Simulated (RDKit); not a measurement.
## Run report: C3H7NSi, geometry relaxation

- system: C3H7NSi, SMILES C=C1[SiH2]N1C
- method: MMFF94 (RDKit 2026.09.1)

The geometry comes from this level: PBE0-D4/def2-TZVP.

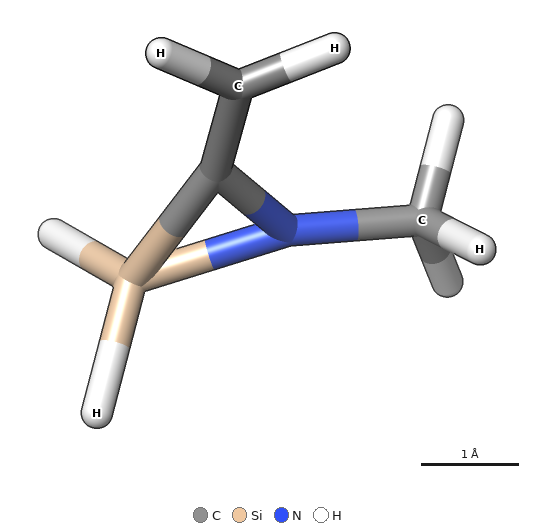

The starting structure (stick view, seen at a tilt). Bond lengths as drawn: C–C 1.33 Å, C–H 1.08 to 1.10 Å, C–N 1.39 to 1.43 Å, C–Si 1.81 Å, H–Si 1.48 Å and N–Si 1.70 Å.

## Input (job.py)
```python
import json
import numpy as np
from rdkit import Chem
from rdkit.Chem import AllChem

molecule = Chem.MolFromMolFile("mol.sdf", removeHs=False)
symbols = [a.GetSymbol() for a in molecule.GetAtoms()]
start = molecule.GetConformer().GetPositions().copy()

props = AllChem.MMFFGetMoleculeProperties(molecule, mmffVariant="MMFF94")
ff = AllChem.MMFFGetMoleculeForceField(molecule, props)
e0 = ff.CalcEnergy()
print(f"start   E = {e0:.5f} kcal/mol")
path, flag, n = [], 1, 0
while flag and n < 2000:
    flag = ff.Minimize(maxIts=20, forceTol=0.0001)
    n += 20
    path.append((n, ff.CalcEnergy(), molecule.GetConformer().GetPositions().tolist()))
    print(f"{n:5d}   E = {path[-1][1]:.5f} kcal/mol")
print("converged" if flag == 0 else "iteration limit reached")
final = molecule.GetConformer().GetPositions()
for a, p in zip(symbols, final):
    print(f"{a:<2} {p[0]:11.5f} {p[1]:11.5f} {p[2]:11.5f}")
print(f"energy gained {e0 - path[-1][1]:.4f} kcal/mol")
json.dump(dict(symbols=symbols, start=start.tolist(), start_energy=e0, energy=path[-1][1], final=final.tolist(), path=path, success=flag == 0), open("results.json", "w"))
```

## File mol.sdf
```

     RDKit          3D

 12 12  0  0  0  0  0  0  0  0999 V2000
    0.3905    0.7950    1.7569 C   0  0  0  0  0  0  0  0  0  0  0  0
    0.0883   -0.1578    0.8796 C   0  0  0  0  0  0  0  0  0  0  0  0
   -0.3305   -1.7728    0.1741 Si  0  0  0  0  0  4  0  0  0  0  0  0
   -0.0960   -0.2230   -0.4928 N   0  0  0  0  0  0  0  0  0  0  0  0
   -0.0141    0.8131   -1.4729 C   0  0  0  0  0  0  0  0  0  0  0  0
    0.5602    1.8206    1.4447 H   0  0  0  0  0  0  0  0  0  0  0  0
    0.4745    0.5651    2.8097 H   0  0  0  0  0  0  0  0  0  0  0  0
   -1.6989   -2.3422    0.2220 H   0  0  0  0  0  0  0  0  0  0  0  0
    0.6784   -2.8299   -0.0778 H   0  0  0  0  0  0  0  0  0  0  0  0
    0.9852    1.2635   -1.4826 H   0  0  0  0  0  0  0  0  0  0  0  0
   -0.7403    1.6072   -1.2638 H   0  0  0  0  0  0  0  0  0  0  0  0
   -0.2205    0.4062   -2.4631 H   0  0  0  0  0  0  0  0  0  0  0  0
  2  1  2  0
  3  2  1  0
  4  3  1  0
  4  2  1  0
  5  4  1  0
  6  1  1  0
  7  1  1  0
  8  3  1  0
  9  3  1  0
 10  5  1  0
 11  5  1  0
 12  5  1  0
M  END
$$$$
```

Machine: 1 thread of Intel Xeon @ 2.50GHz (Skylake/Cascade Lake), 12 GiB of memory available, shared host.

Launched with:
```bash
python job.py
```

## Output
```
start   E = 45.44589 kcal/mol
   20   E = 24.23790 kcal/mol
   40   E = 15.39586 kcal/mol
   60   E = 15.05660 kcal/mol
   80   E = 15.00558 kcal/mol
  100   E = 14.99214 kcal/mol
  120   E = 14.99176 kcal/mol
  140   E = 14.99173 kcal/mol
  160   E = 14.99172 kcal/mol
  180   E = 14.99172 kcal/mol
  200   E = 14.99172 kcal/mol
converged
C      0.49349     0.72247     1.85965
C      0.28064    -0.10677     0.86295
Si    -0.40836    -1.54818     0.20703
N      0.52729    -0.25339    -0.44336
C     -0.06882     0.62555    -1.43115
H      1.07401     1.62595     1.70570
H      0.11184     0.52804     2.85533
H     -1.71775    -1.49464    -0.48938
H      0.41698    -2.76688     0.03495
H      0.56076     1.51453    -1.55242
H     -1.07792     0.97019    -1.16832
H     -0.11537     0.12813    -2.40699
energy gained 30.4542 kcal/mol
```

## Trajectory as extended XYZ (Å, eV, eV/Å), 10 frames, from step=20 to step=200
```
12
Properties=species:S:1:pos:R:3 step=20 energy=1.05106
C     0.4324    0.7309    1.9472
C     0.2760   -0.0959    0.9110
Si   -0.3231   -1.5954    0.2091
N     0.5484   -0.2468   -0.4423
C    -0.0570    0.6613   -1.4915
H     0.8583    1.7393    1.8373
H     0.0879    0.4406    2.9560
H    -1.7726   -1.4453   -0.4055
H     0.5681   -2.7640   -0.1615
H     0.7790    1.2497   -1.8894
H    -0.9272    1.2732   -1.1884
H    -0.3935   -0.0027   -2.2479
12
Properties=species:S:1:pos:R:3 step=40 energy=0.66763
C     0.4580    0.7233    1.8661
C     0.2735   -0.1001    0.8577
Si   -0.3912   -1.5522    0.2019
N     0.5304   -0.2451   -0.4397
C    -0.0635    0.6315   -1.4220
H     1.0176    1.6443    1.7408
H     0.0841    0.5033    2.8586
H    -1.6917   -1.5597   -0.5243
H     0.4706   -2.7422    0.0157
H     0.6710    1.4149   -1.6888
H    -0.9815    1.1423   -1.0771
H    -0.3006    0.0848   -2.3548
12
Properties=species:S:1:pos:R:3 step=60 energy=0.65292
C     0.4748    0.7197    1.8665
C     0.2768   -0.1069    0.8642
Si   -0.3964   -1.5509    0.2011
N     0.5336   -0.2458   -0.4402
C    -0.0665    0.6289   -1.4291
H     1.0452    1.6297    1.7147
H     0.0898    0.5157    2.8595
H    -1.6978   -1.5054   -0.5117
H     0.4477   -2.7581    0.0305
H     0.6139    1.4680   -1.6324
H    -1.0300    1.0541   -1.1102
H    -0.2144    0.0960   -2.3790
12
Properties=species:S:1:pos:R:3 step=80 energy=0.65070
C     0.4887    0.7228    1.8617
C     0.2823   -0.1054    0.8629
Si   -0.4050   -1.5486    0.2083
N     0.5285   -0.2525   -0.4430
C    -0.0688    0.6256   -1.4303
H     1.0679    1.6268    1.7085
H     0.1070    0.5254    2.8575
H    -1.7126   -1.4990   -0.4947
H     0.4219   -2.7670    0.0330
H     0.5749    1.5050   -1.5699
H    -1.0708    0.9909   -1.1559
H    -0.1372    0.1211   -2.4041
12
Properties=species:S:1:pos:R:3 step=100 energy=0.65012
C     0.4925    0.7223    1.8599
C     0.2798   -0.1070    0.8631
Si   -0.4083   -1.5484    0.2069
N     0.5270   -0.2531   -0.4431
C    -0.0684    0.6258   -1.4310
H     1.0721    1.6262    1.7056
H     0.1122    0.5272    2.8560
H    -1.7172   -1.4953   -0.4905
H     0.4187   -2.7659    0.0348
H     0.5636    1.5129   -1.5560
H    -1.0758    0.9740   -1.1660
H    -0.1194    0.1263   -2.4058
12
Properties=species:S:1:pos:R:3 step=120 energy=0.65010
C     0.4933    0.7225    1.8598
C     0.2807   -0.1066    0.8629
Si   -0.4082   -1.5482    0.2070
N     0.5273   -0.2533   -0.4434
C    -0.0688    0.6256   -1.4311
H     1.0736    1.6262    1.7062
H     0.1115    0.5278    2.8554
H    -1.7173   -1.4954   -0.4898
H     0.4172   -2.7667    0.0347
H     0.5619    1.5136   -1.5538
H    -1.0772    0.9718   -1.1673
H    -0.1171    0.1276   -2.4066
12
Properties=species:S:1:pos:R:3 step=140 energy=0.65010
C     0.4934    0.7225    1.8597
C     0.2805   -0.1068    0.8630
Si   -0.4084   -1.5482    0.2070
N     0.5272   -0.2534   -0.4433
C    -0.0688    0.6256   -1.4312
H     1.0738    1.6259    1.7057
H     0.1119    0.5280    2.8554
H    -1.7178   -1.4947   -0.4895
H     0.4172   -2.7668    0.0349
H     0.5610    1.5144   -1.5527
H    -1.0777    0.9706   -1.1681
H    -0.1157    0.1279   -2.4069
12
Properties=species:S:1:pos:R:3 step=160 energy=0.65010
C     0.4935    0.7225    1.8597
C     0.2807   -0.1067    0.8629
Si   -0.4083   -1.5482    0.2070
N     0.5273   -0.2534   -0.4434
C    -0.0688    0.6256   -1.4311
H     1.0740    1.6260    1.7057
H     0.1118    0.5280    2.8553
H    -1.7177   -1.4947   -0.4894
H     0.4170   -2.7669    0.0349
H     0.5609    1.5145   -1.5526
H    -1.0778    0.9703   -1.1682
H    -0.1155    0.1281   -2.4070
12
Properties=species:S:1:pos:R:3 step=180 energy=0.65010
C     0.4935    0.7225    1.8597
C     0.2806   -0.1068    0.8629
Si   -0.4084   -1.5482    0.2070
N     0.5273   -0.2534   -0.4434
C    -0.0688    0.6256   -1.4311
H     1.0740    1.6260    1.7057
H     0.1119    0.5280    2.8553
H    -1.7178   -1.4946   -0.4894
H     0.4170   -2.7669    0.0350
H     0.5608    1.5145   -1.5524
H    -1.0779    0.9702   -1.1683
H    -0.1154    0.1281   -2.4070
12
Properties=species:S:1:pos:R:3 step=200 energy=0.65010
C     0.4935    0.7225    1.8597
C     0.2806   -0.1068    0.8629
Si   -0.4084   -1.5482    0.2070
N     0.5273   -0.2534   -0.4434
C    -0.0688    0.6256   -1.4311
H     1.0740    1.6260    1.7057
H     0.1118    0.5280    2.8553
H    -1.7178   -1.4946   -0.4894
H     0.4170   -2.7669    0.0350
H     0.5608    1.5145   -1.5524
H    -1.0779    0.9702   -1.1683
H    -0.1154    0.1281   -2.4070
```

## Summary

```tsv
quantity	value
outcome	converged
total energy	0.023891 hartree
peak memory	0.074 GiB
```

Time and hardware: the RDKit run behind this (12 atoms in its input) took 0.28 s on one thread of Intel Xeon Platinum 8175M (Skylake/Cascade Lake). The machine was shared with other jobs.
